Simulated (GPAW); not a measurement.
# BaSi₂: crystal density minus free atoms

BaSi₂, hexagonal, space group P6/mmm (No. 191), with a = 4.192 Å and c = 5.070 Å. The map shows the electron density less that of free, spherical, neutral atoms set at the same places, in a plane through a Si atom and its nearest neighbour. It comes from a density by PBE in GPAW (a 450 eV cutoff and 7 × 7 × 5 k-points). The cell and the atoms were relaxed with PBE first. Red marks more electrons than in the free atoms, blue fewer; grey discs hide the 0.65 Å about each nucleus in or near the plane.

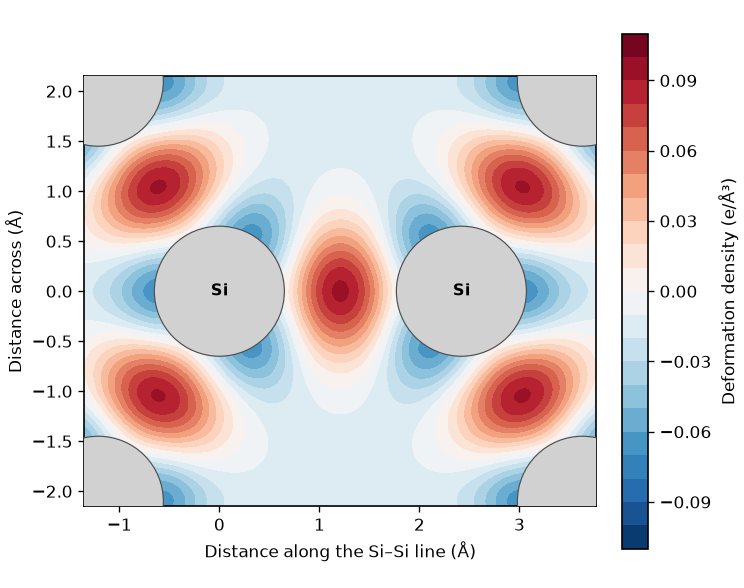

The two atoms are 2.42 Å apart, and the deformation density between them is highest about halfway, at 0.100 e/Å³. This pile-up between the nuclei is the sign of a covalent bond. Summed over the region nearest to each atom, the charges are Si −0.07 e and Ba +0.13 e (positive: electrons lost). Charges counted in this way are much smaller than oxidation numbers. Whether BaSi₂ takes this structure at room conditions isn't tested here.

Unless a measurement is named, the values are calculated.

Measured cost: 5.9 s on 4 MPI ranks of Arm Neoverse V1, shared host (GPAW, SCF and density, PBE, BaSi2, 3 atoms, k-mesh 7×7×5, cutoff 450 eV).
